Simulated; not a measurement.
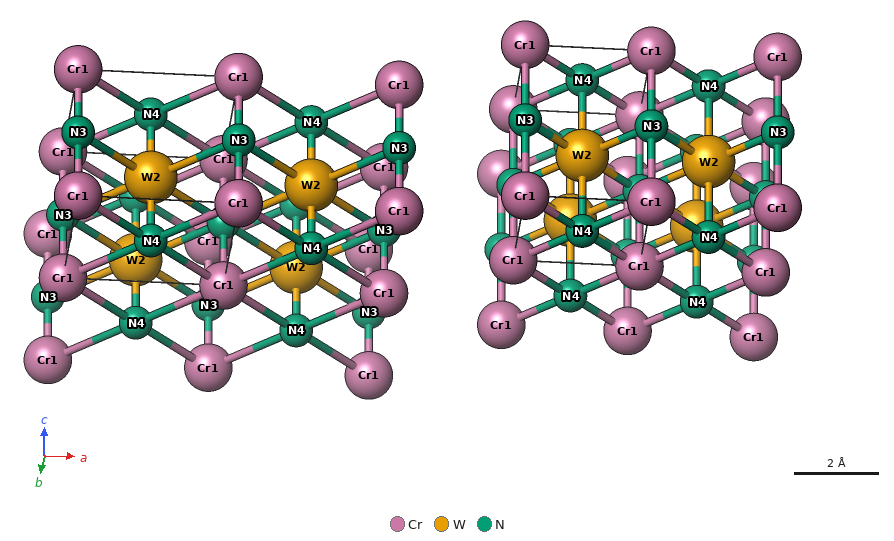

Two geometries of solid CrWN₂ (a generated structure, set up in P4/mmm) (coarse preliminary run), drawn at one scale. One is the start of a relaxation, the other its converged end. Style: ball-and-stick. Shown: the cell of the calculation, repeated 2 × 2 × 1 with one cell outlined, from a free direction.

All numbers below come from DFT PBE, scalar-relativistic, plane waves, PAW. (plane-wave cutoff 420 eV; k-point mesh 4 × 4 × 6; occupations gaussian; smearing width 0.1 eV; collinear spin; cell and atoms relaxed; force threshold 0.04 eV/Å; at most 70 steps)

Question: Which one is relaxed?

Answer: The right one is the relaxed one. No atom moves by more than 0.005 Å relative to the cell. Cell: a = b 3.860 → 3.037 Å (−21.3 %), c 3.518 → 4.204 Å (+19.5 %). Volume −26.0 %. Near-neighbour distances that change, for instance: W2–W2 3.860 → 3.037 Å, Cr1–N4 2.730 → 2.147 Å, W2–N3 2.730 → 2.147 Å, Cr1–N3 1.759 → 2.102 Å. The space group stays P4/mmm (No. 123). After 9 accepted moves (11 points after the start) the energy has fallen by 5.433 eV per cell of the calculation. All forces vanish by symmetry, so only the cell relaxes. The pressure goes from 30.34 to 0.16 GPa. The SCF was repeated twice at an unchanged geometry on a basis and grid sized afresh for the cell, which shifted the energy by 59.6 meV per cell of the calculation at most. The run may lie on a higher electronic state than the lowest, so the end point isn't shown to be the ground-state structure.

Limits of the set-up: the k-point mesh is coarse for a cell with partly filled bands.

Time and hardware: a run of the PBE cell relaxation behind this (4 atoms in its input) took 73 s (wall time) on one thread of Arm Neoverse V2, with a peak memory of 0.44 GiB. Launch command: `dft run input.yaml --threads 1 --pin off --max-ram 2560MiB --backend cpu --events-out ev --progress --plain --runs-dir out`. The host was shared, so the time is rough. The program was a development build.
